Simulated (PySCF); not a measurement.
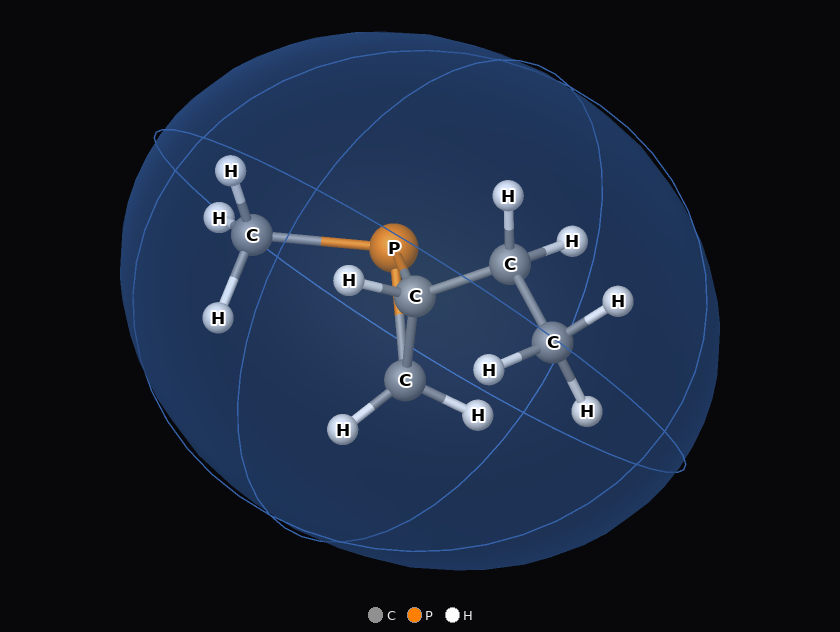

The ellipsoid shows the static dipole polarisability: its half-axes are proportional to the principal values. Geometry: a distorted geometry made from a computed GFN2-xTB structure, not a minimum. Computed with ωB97X-D/def2-SVPD (PySCF 2.14.0).

How large and how anisotropic is the polarisability?

Principal values 77.5, 83.3, 108.6 bohr³; mean 89.8 bohr³ (13.31 Å³); anisotropy 28.6 bohr³, so the longest axis is 1.40 times the shortest.

Timing: the TDDFT wB97X-D/def2-SVPD run behind this (17 atoms in its input) took 78 s of wall time on one thread (processor not recorded).
